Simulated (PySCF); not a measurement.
# Geometry relaxation, with input and output: C₃H₆F₂Ge

- system: C₃H₆F₂Ge
- method: PBE0-D3(BJ)/def2-SVP geometry optimisation, gas phase (PySCF 2.14.0)

It belongs to a series of runs on one base structure; here: constitutional isomer.

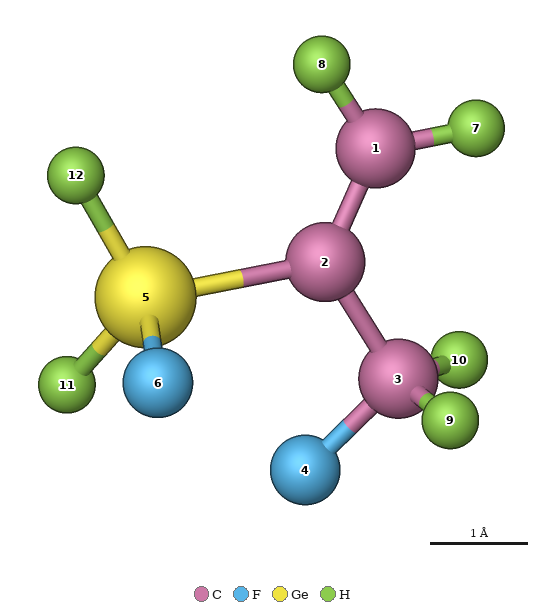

Figure 1. The starting structure (ball-and-stick view, seen at a tilt; atoms are numbered from 1 in the order of the input). Sticks mark near contacts. Bond lengths as drawn: C–C 1.29 to 1.50 Å, C–F 1.40 Å, C–Ge 1.97 Å, C–H 1.07 to 1.10 Å, F–Ge 1.74 Å and Ge–H 1.50 to 1.52 Å.

## Input
```
{"job": {"xc": "PBE0", "basis": "def2-SVP", "d3": "d3bj", "grid": 1, "shake": 0.01, "kind": "geom"}, "charge": 0, "multiplicity": 1}
C     -0.825960     1.456930    -0.006600
C     -0.329040     0.263200    -0.013180
C     -1.061780    -0.936990    -0.540740
F     -0.415180    -2.057500     0.004220
Ge     1.498450    -0.119990     0.624440
F      2.411240    -0.447430    -0.824560
H     -1.829220     1.685660    -0.384200
H     -0.271820     2.329860     0.360570
H     -0.938410    -1.013980    -1.600110
H     -2.102320    -0.963440    -0.241820
H      1.714480    -1.353420     1.455940
H      2.189250     1.128820     1.157020
```

The first line tells a small driver script what to run in PySCF; the rest is the geometry in Å.

Hardware: 1 CPU thread, shared host.

Run as:
```bash
OMP_NUM_THREADS=1 python <driver script> task.json out
```

## Output
```
step   0  E = -2393.51754990  max force = 0.056326
step   1  E = -2393.52384012  max force = 0.009515
step   2  E = -2393.52475491  max force = 0.002089
step   3  E = -2393.52484429  max force = 0.001292
step   4  E = -2393.52492636  max force = 0.001388
step   5  E = -2393.52502704  max force = 0.002053
step   6  E = -2393.52510948  max force = 0.001959
step   7  E = -2393.52516032  max force = 0.001387
step   8  E = -2393.52518010  max force = 0.000694
step   9  E = -2393.52519372  max force = 0.000658
step  10  E = -2393.52520948  max force = 0.000457
step  11  E = -2393.52521422  max force = 0.000386
optimisation converged
```

## Trajectory as extended XYZ (Å, eV, eV/Å), 12 frames, from step=0 to step=11
```
12
Properties=species:S:1:pos:R:3:forces:R:3 step=0 energy=-65130.93000
C    -0.8260    1.4569   -0.0066   -0.9502   2.8964   0.1018
C    -0.3290    0.2632   -0.0132    1.1742  -2.5798   0.1806
C    -1.0618   -0.9370   -0.5407    1.5167  -0.4499   1.4207
F    -0.4152   -2.0575    0.0042   -0.5760   0.1427  -0.2558
Ge    1.4985   -0.1200    0.6244   -0.2331   0.2634  -0.6575
F     2.4112   -0.4474   -0.8246    0.0930  -0.1057  -0.3300
H    -1.8292    1.6857   -0.3842   -0.0948  -0.0526  -0.0166
H    -0.2718    2.3299    0.3606    0.0168  -0.0922  -0.0112
H    -0.9384   -1.0140   -1.6001   -0.1217  -0.0141  -1.2212
H    -2.1023   -0.9634   -0.2418   -0.6354  -0.0001   0.0637
H     1.7145   -1.3534    1.4559   -0.0734  -0.3071   0.4634
H     2.1892    1.1288    1.1570   -0.1160   0.2990   0.2620
12
Properties=species:S:1:pos:R:3:forces:R:3 step=1 energy=-65131.10116
C    -0.8800    1.4869    0.1102    0.1933  -0.4893   0.1059
C    -0.3722    0.2440    0.0505   -0.1684   0.4083  -0.2856
C    -1.1463   -0.9234   -0.4662   -0.3867   0.0048  -0.3568
F    -0.6698   -2.0911    0.0667    0.1436  -0.2343   0.1171
Ge    1.4835   -0.0749    0.5001    0.0363   0.0292   0.3321
F     2.3341   -0.4611   -0.9862   -0.1053   0.0468   0.2480
H    -1.9192    1.6983   -0.1618   -0.0733   0.0303   0.0130
H    -0.2751    2.3331    0.4415    0.0331   0.0947  -0.0208
H    -1.0449   -0.9908   -1.5727   -0.0125   0.0473   0.2503
H    -2.2248   -0.8505   -0.2224    0.1217   0.0739  -0.0498
H     1.6682   -1.2515    1.4805    0.1171   0.0986  -0.2021
H     2.0412    1.2518    1.0630    0.1012  -0.1104  -0.1513
12
Properties=species:S:1:pos:R:3:forces:R:3 step=2 energy=-65131.12605
C    -0.8913    1.4756    0.1118    0.0614  -0.0584   0.1074
C    -0.3787    0.2414    0.0433    0.0361   0.0184  -0.1050
C    -1.1595   -0.9266   -0.4772   -0.0151  -0.0068  -0.0438
F    -0.6876   -2.1013    0.0617   -0.0140   0.0178   0.0079
Ge    1.4831   -0.0634    0.5272   -0.1064   0.0361   0.0519
F     2.3284   -0.4658   -0.9473    0.0269  -0.0274  -0.0621
H    -1.9375    1.6843   -0.1441    0.0035   0.0141  -0.0214
H    -0.2859    2.3302    0.4286   -0.0274   0.0159   0.0036
H    -1.0507   -0.9885   -1.5764    0.0218  -0.0151   0.0530
H    -2.2350   -0.8342   -0.2434    0.0255  -0.0038   0.0174
H     1.7209   -1.2362    1.4824   -0.0027  -0.0081   0.0121
H     2.0887    1.2553    1.0364   -0.0096   0.0173  -0.0209
12
Properties=species:S:1:pos:R:3:forces:R:3 step=3 energy=-65131.12849
C    -0.8887    1.4771    0.1195   -0.0480  -0.0241   0.0385
C    -0.3812    0.2428    0.0357    0.0664  -0.0220  -0.0321
C    -1.1557   -0.9314   -0.4800   -0.0239   0.0382  -0.0079
F    -0.6808   -2.0997    0.0705   -0.0039   0.0241   0.0114
Ge    1.4749   -0.0590    0.5234    0.0052  -0.0026   0.0197
F     2.3183   -0.4780   -0.9494    0.0115  -0.0221  -0.0336
H    -1.9325    1.6925   -0.1416   -0.0005   0.0132   0.0021
H    -0.2846    2.3286    0.4478   -0.0088  -0.0041  -0.0110
H    -1.0416   -1.0019   -1.5762    0.0131  -0.0141  -0.0056
H    -2.2307   -0.8416   -0.2474   -0.0052  -0.0032   0.0032
H     1.7151   -1.2241    1.4871   -0.0003  -0.0009   0.0220
H     2.0823    1.2656    1.0137   -0.0056   0.0176  -0.0067
12
Properties=species:S:1:pos:R:3:forces:R:3 step=4 energy=-65131.13072
C    -0.8940    1.4703    0.1272   -0.0359   0.0714   0.0190
C    -0.3761    0.2422    0.0284   -0.0332  -0.0124   0.0016
C    -1.1534   -0.9304   -0.4843    0.0252   0.0069   0.0255
F    -0.6842   -2.0936    0.0808    0.0044  -0.0270   0.0162
Ge    1.4774   -0.0545    0.5193    0.0690  -0.0253  -0.0473
F     2.3160   -0.5061   -0.9497   -0.0224  -0.0050   0.0336
H    -1.9384    1.6867   -0.1322    0.0013  -0.0262   0.0132
H    -0.2971    2.3240    0.4623    0.0147   0.0019  -0.0135
H    -1.0319   -1.0122   -1.5777    0.0011  -0.0125  -0.0448
H    -2.2280   -0.8359   -0.2544   -0.0199   0.0095  -0.0161
H     1.7201   -1.2017    1.5051   -0.0059   0.0156   0.0130
H     2.0843    1.2820    0.9782    0.0016   0.0032  -0.0004
12
Properties=species:S:1:pos:R:3:forces:R:3 step=5 energy=-65131.13346
C    -0.9009    1.4671    0.1400   -0.0695   0.0535  -0.0258
C    -0.3732    0.2450    0.0196   -0.0330  -0.0004   0.0500
C    -1.1473   -0.9308   -0.4901    0.0507  -0.0036   0.0521
F    -0.6882   -2.0863    0.1003    0.0018  -0.0295   0.0096
Ge    1.4804   -0.0466    0.5114    0.0828  -0.0335  -0.1056
F     2.3057   -0.5602   -0.9463   -0.0373   0.0170   0.0739
H    -1.9514    1.6707   -0.1045    0.0024  -0.0100   0.0094
H    -0.3120    2.3272    0.4731    0.0272  -0.0159  -0.0046
H    -1.0092   -1.0307   -1.5802   -0.0034  -0.0023  -0.0402
H    -2.2242   -0.8307   -0.2747   -0.0267   0.0124  -0.0300
H     1.7220   -1.1590    1.5376   -0.0096   0.0248   0.0080
H     2.0931    1.3051    0.9168    0.0146  -0.0124   0.0032
12
Properties=species:S:1:pos:R:3:forces:R:3 step=6 energy=-65131.13570
C    -0.9183    1.4620    0.1565   -0.0243   0.0381  -0.0361
C    -0.3733    0.2495    0.0112   -0.0571   0.0026   0.0862
C    -1.1350   -0.9355   -0.4948    0.0447  -0.0216   0.0349
F    -0.6957   -2.0782    0.1372   -0.0096   0.0048  -0.0066
Ge    1.4851   -0.0308    0.4963    0.0399  -0.0148  -0.1007
F     2.2830   -0.6489   -0.9343   -0.0208   0.0323   0.0380
H    -1.9757    1.6585   -0.0624    0.0019  -0.0400  -0.0087
H    -0.3328    2.3256    0.4864    0.0278  -0.0072   0.0070
H    -0.9628   -1.0621   -1.5782   -0.0060   0.0032  -0.0040
H    -2.2183   -0.8285   -0.3160   -0.0135   0.0054  -0.0248
H     1.7231   -1.0778    1.5898   -0.0092   0.0175   0.0089
H     2.1154    1.3370    0.8114    0.0262  -0.0204   0.0058
12
Properties=species:S:1:pos:R:3:forces:R:3 step=7 energy=-65131.13709
C    -0.9277    1.4604    0.1630   -0.0132  -0.0221  -0.0414
C    -0.3740    0.2517    0.0171   -0.0061   0.0142   0.0713
C    -1.1303   -0.9361   -0.4894    0.0263  -0.0314  -0.0020
F    -0.7050   -2.0749    0.1588   -0.0110   0.0131  -0.0078
Ge    1.4911   -0.0234    0.4859   -0.0119   0.0101  -0.0358
F     2.2703   -0.6762   -0.9373   -0.0060   0.0119  -0.0019
H    -1.9890    1.6355   -0.0533   -0.0018   0.0160   0.0048
H    -0.3489    2.3307    0.4879    0.0034  -0.0108   0.0019
H    -0.9403   -1.0718   -1.5694   -0.0012   0.0010   0.0169
H    -2.2172   -0.8248   -0.3333    0.0030   0.0053  -0.0063
H     1.7286   -1.0442    1.6041    0.0002   0.0043   0.0009
H     2.1370    1.3439    0.7689    0.0183  -0.0117  -0.0007
12
Properties=species:S:1:pos:R:3:forces:R:3 step=8 energy=-65131.13762
C    -0.9394    1.4587    0.1685    0.0291  -0.0300  -0.0091
C    -0.3786    0.2527    0.0280    0.0080   0.0066   0.0082
C    -1.1244   -0.9415   -0.4788   -0.0180  -0.0124  -0.0219
F    -0.7136   -2.0740    0.1882   -0.0023   0.0106  -0.0012
Ge    1.4943   -0.0139    0.4720   -0.0275   0.0266   0.0357
F     2.2477   -0.6935   -0.9508    0.0028  -0.0110  -0.0318
H    -2.0028    1.6296   -0.0395   -0.0030   0.0058  -0.0043
H    -0.3592    2.3311    0.4852   -0.0144   0.0063   0.0060
H    -0.9130   -1.0875   -1.5537    0.0059   0.0016   0.0236
H    -2.2148   -0.8276   -0.3492    0.0084   0.0023   0.0109
H     1.7392   -1.0132    1.6083    0.0096  -0.0076  -0.0093
H     2.1593    1.3499    0.7247    0.0014   0.0011  -0.0067
12
Properties=species:S:1:pos:R:3:forces:R:3 step=9 energy=-65131.13799
C    -0.9419    1.4578    0.1697    0.0167  -0.0144   0.0023
C    -0.3791    0.2525    0.0341    0.0067   0.0021  -0.0039
C    -1.1240   -0.9427   -0.4717   -0.0124  -0.0033  -0.0164
F    -0.7175   -2.0736    0.2001   -0.0011   0.0044   0.0030
Ge    1.4960   -0.0111    0.4671   -0.0084   0.0126   0.0338
F     2.2361   -0.6915   -0.9629    0.0003  -0.0094  -0.0276
H    -2.0054    1.6250   -0.0412   -0.0023   0.0078   0.0015
H    -0.3653    2.3327    0.4862   -0.0104   0.0058  -0.0009
H    -0.9074   -1.0914   -1.5447    0.0038  -0.0041   0.0083
H    -2.2147   -0.8264   -0.3472    0.0047  -0.0007   0.0110
H     1.7509   -1.0113    1.6003    0.0081  -0.0063  -0.0067
H     2.1670    1.3509    0.7131   -0.0058   0.0053  -0.0043
12
Properties=species:S:1:pos:R:3:forces:R:3 step=10 energy=-65131.13842
C    -0.9442    1.4566    0.1730   -0.0066   0.0117   0.0110
C    -0.3803    0.2514    0.0446    0.0027  -0.0065  -0.0235
C    -1.1248   -0.9464   -0.4569   -0.0072   0.0179   0.0110
F    -0.7228   -2.0731    0.2235    0.0050  -0.0118   0.0087
Ge    1.4994   -0.0068    0.4562    0.0164  -0.0099   0.0053
F     2.2138   -0.6778   -0.9928   -0.0021  -0.0012  -0.0034
H    -2.0081    1.6216   -0.0389    0.0004  -0.0003   0.0050
H    -0.3709    2.3354    0.4843    0.0003  -0.0010  -0.0019
H    -0.9029   -1.1018   -1.5273   -0.0004  -0.0048  -0.0097
H    -2.2153   -0.8270   -0.3361   -0.0034  -0.0017   0.0024
H     1.7777   -1.0154    1.5766    0.0038  -0.0002  -0.0052
H     2.1732    1.3544    0.6970   -0.0090   0.0078   0.0004
12
Properties=species:S:1:pos:R:3:forces:R:3 step=11 energy=-65131.13855
C    -0.9451    1.4552    0.1769   -0.0127   0.0181   0.0127
C    -0.3804    0.2504    0.0485    0.0008  -0.0111  -0.0199
C    -1.1266   -0.9491   -0.4467   -0.0006   0.0159   0.0182
F    -0.7253   -2.0730    0.2393    0.0031  -0.0070   0.0038
Ge    1.5030   -0.0039    0.4455    0.0144  -0.0110  -0.0136
F     2.2027   -0.6690   -1.0141    0.0000   0.0037   0.0097
H    -2.0100    1.6188   -0.0308    0.0002  -0.0045   0.0058
H    -0.3724    2.3358    0.4840    0.0061  -0.0026  -0.0031
H    -0.9050   -1.1103   -1.5163   -0.0041  -0.0043  -0.0105
H    -2.2168   -0.8276   -0.3252   -0.0035  -0.0030  -0.0007
H     1.7972   -1.0160    1.5585    0.0013   0.0011  -0.0030
H     2.1734    1.3595    0.6833   -0.0051   0.0046   0.0007
```

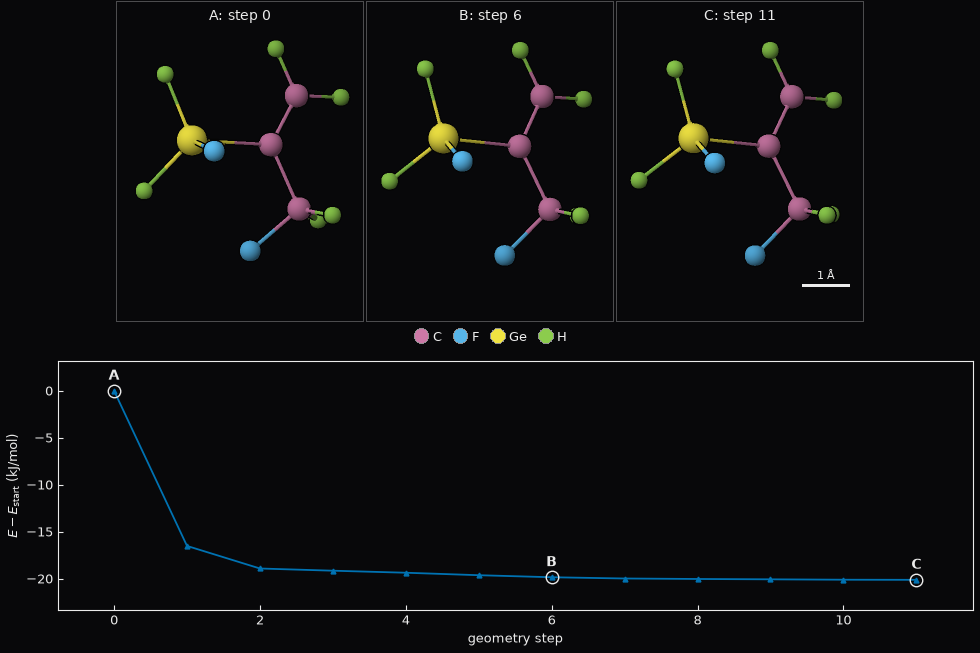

Figure 2. Frames of the relaxation (ball-and-stick view, seen at a tilt) above the curves, on which the letters mark them (steps are counted from 0).

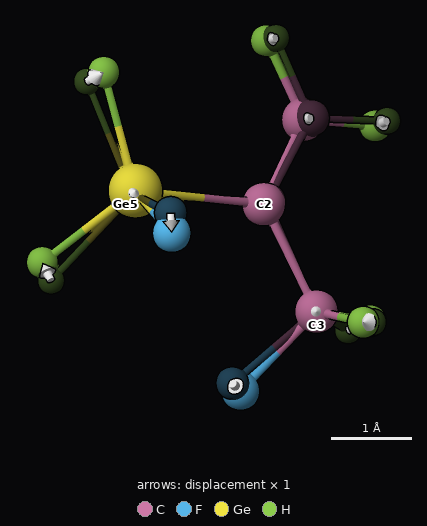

Figure 3. Start (faint) and end (solid) with the displacements as white arrows, at true length (ball-and-stick view, seen at a tilt). The two geometries are laid on each other by the best rigid fit. H10 moves most after the best rigid fit: 0.36 Å. By element the largest moves are H 0.36 Å, F 0.28 Å, C 0.15 Å, Ge 0.10 Å. Among the contacts that change: C1–C2 1.293 → 1.337 Å, C3–H9 1.069 → 1.104 Å, C2–Ge5 1.973 → 1.942 Å, Ge5–H11 1.503 → 1.533 Å. Among the angles that change: F6–Ge5–H12 102.0° → 107.0°, C2–C3–F4 106.1° → 110.1°, H9–C3–H10 112.5° → 108.7°. The energy falls by 20.1 kJ/mol in 11 geometry steps. The largest force component goes from 2.9 to 0.02 eV/Å. (Atoms are counted from 1 in the order of the input.)

## Results in brief

```tsv
quantity	value
outcome	converged
total energy	−2393.525214 hartree
dipole moment	3.02 D
point group	C1
wall time	95 s
peak memory	0.51 GiB
```

Hardware: one thread of Arm Neoverse V2. The machine was shared with other jobs.
